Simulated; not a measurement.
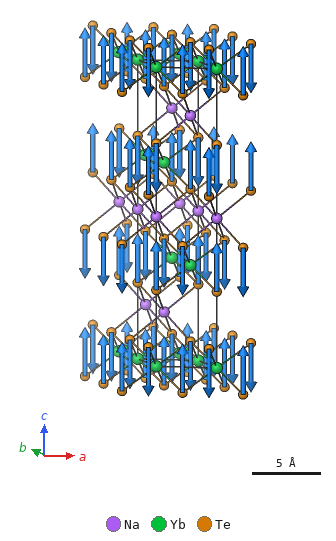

A relaxation of crystalline NaYbTe₂ (built on the NaFeO2 type) (coarse preliminary run). The starting structure is drawn; blue arrows show the displacements, 100 times their true length.

A ball-and-stick model of the conventional cell (3 times the calculation's cell), repeated 1 × 2 × 1 with one cell outlined, seen slightly off an axis. Lengths and directions refer to the drawn axes.

Case: volume 34.010 Å^3/atom.

Theory: DFT PBE+U, scalar-relativistic, plane waves, PAW.

The input:
```yaml
crystal:
  lattice:
    - [2.2969212527, 1.3261281035, 7.4435396724]
    - [-2.2969212527, 1.3261281035, 7.4435396724]
    - [0.0, -2.6522562071, 7.4435396724]
  atoms:
    - { symbol: Na, position: [0.5, 0.5, 0.5] }
    - { symbol: Yb, position: [0.0, 0.0, 0.0], spin: 0.05 }
    - { symbol: Te, position: [0.2548887464, 0.2548887464, 0.2548887464] }
    - { symbol: Te, position: [0.7451112536, 0.7451112536, 0.7451112536] }
basis:
  ecutwfc: 420
  ecutrho_ratio: 4
kpoints:
  mp_grid: { grid: [6, 6, 6] }
hamiltonian:
  xc: pbe
  hubbard:
    sites:
      - { species: Yb, l: f, u_eff: 6.0, starting_ns: start.occupation_matrices }
    ns_hold: { iters: 6 }
scf:
  occupations: { method: gaussian, width: 0.05 }
  lower_state_search: "off"
output:
  forces: true
  stress: true
  eigenvalues: true
  populations: true
magnetization:
  spin_polarized: true
relax:
  f_tol: 0.04
  max_steps: 40
  cell: { stress_tol: 0.4, fix: [volume] }
```

Run as
```bash
dft run input.yaml --threads 2 --pin off --max-ram 2662MiB --backend cpu --events-out ev --progress --plain --runs-dir out
```

Question: Which element moves most?

Answer: Tellurium: up to 0.037 Å, against 0.000 Å for sodium.

Question: What did the optimiser do to the structure, and how much energy did it gain?

Answer: The largest moves relative to the cell, 0.037 Å, are those of Te3 and Te4. Te3 goes along +c. Na and Yb stay in place. The drawn cell changes at constant volume: a = b 4.594 → 4.593 Å (0.0 %), c 22.331 → 22.338 Å (0.0 %). Among the contacts that change: Na1–Te3 3.304 → 3.326 Å, Yb2–Te3 3.179 → 3.158 Å. The space group stays R-3m (No. 166). After 1 accepted move (2 points after the start) the energy has fallen by 3.9 meV per cell of the calculation. Largest force component: 0.12 eV/Å at the start, 0.013 eV/Å at the end. Pressure: −1.15 GPa at the start and −0.94 GPa at the end. The SCF was repeated once at an unchanged geometry on a basis and grid sized afresh for the cell, which shifted the energy by less than 0.05 meV per cell of the calculation at most. The program noted that the starting moments weren't kept. The run took 46 s on 2 threads of Arm Neoverse V2 (shared host), peak memory 0.72 GiB.
